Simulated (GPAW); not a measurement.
O on a C site in C (monolayer), O K edge of atom 1, with 3 C at 1.49 Å (trigonal planar; the defect atom itself). Method: GPAW, PBE, excited-electron core hole (neutral cell), 18-atom cell with 7.4 Å between holes, 5×5×1 k points, dipole transitions, Gaussian full width 0.9 eV up to 4 eV, rising linearly to 3.5 eV at 25 eV.

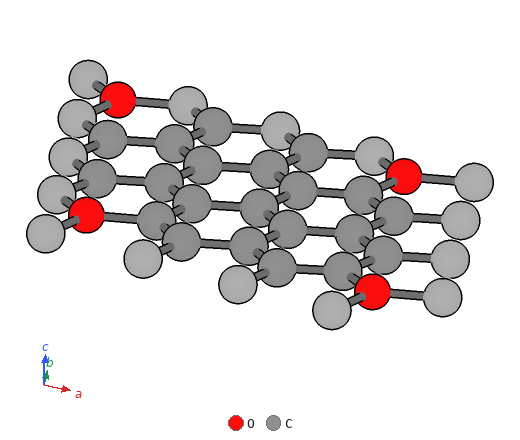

The structure (oxygen red, carbon grey). Some periodic images of atoms are drawn too.

```xyz
18
Lattice="7.3800 0.0000 0.0000 -3.6900 6.3913 0.0000 0.0000 0.0000 10.4000" Properties=species:S:1:pos:R:3
O     7.3752    0.0046    5.2286
C    -1.2274    2.1366    5.1869
C    -1.2366    6.3886    5.2018
C    -2.4599    4.2704    5.2021
C     1.2178    2.1365    5.1928
C     1.2274    6.3885    5.1961
C    -0.0049    4.2653    5.1959
C     3.6849    2.1350    5.1944
C     2.4499    4.2703    5.2022
C     1.2821    0.7471    5.1983
C    -0.0048    2.8527    5.1880
C     3.6852    0.7200    5.1980
C    -1.2280    4.9714    5.2038
C     2.4593    2.8423    5.1946
C     6.0890    0.7467    5.1880
C     1.2184    4.9714    5.2001
C     4.9106    2.8421    5.1899
C     3.6849    4.9101    5.2110
```

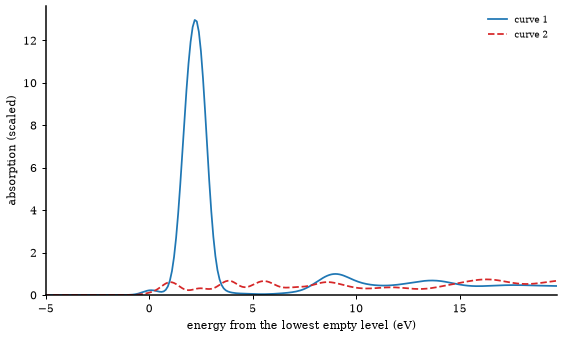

Energy from the lowest empty level; a common scale on which the isotropic spectrum has a mean of 1 over the first 20 eV.

The curves are for the electric vector along different Cartesian axes of the cell as given, for this one atom. Which is which?

Curve 1: along x (the other in-plane axis gives the same curve within 3 %), main maxima 2.2 eV (12.96) and 9.0 eV (0.99). Curve 2: along z, main maxima 1.0 eV (0.61), 3.8 eV (0.67), 5.5 eV (0.65) and 16.3 eV (0.74). A K edge sees empty p states; at this planar three-fold site they split into π* (normal to the plane) and σ* (in the plane). Each direction probes the empty orbitals that point along it. The cell shows no gap over 0.35 eV; the host's own band filling, the defect's levels or the functional may be the cause. Some eV above the zero the states pass the vacuum level, and features normal to the sheet may then be states of the box.

Run times and hardware (GPAW, PBE, C17O, 18 atoms, k-mesh 4×4×1, cutoff 450 eV), all on 4 MPI ranks of Arm Neoverse V2, shared host:

| run | spectrum's k-mesh | empty bands | core hole | wall time |
| --- | --- | --- | --- | --- |
| SCF | – | – | – | 41 s |
| core-level spectrum | 5×5×1 | 139 | XCH | 4.2 min |

[Banner, clock and machine lines of the logs are left out without a mark of their own.]

[Logs are printed without paths, hosts, clocks, repeated set-up lines and the standing remarks that a program may print on its own settings, such as how far it seeks lower states.]

[Hosts, paths, dates, database ids (printed as entryN), source tags and the programs' standing remarks are cut or masked in the printed files.]

[Lists of maxima count a maximum above −3 eV only where it reaches 4 % of the highest in the window and stands out from its surroundings by 2 % of it (1.5 % where it reaches 55 %); shoulders and weaker maxima are passed over, and of the rest the first, up to two pre-edge ones and the few strongest are named.]
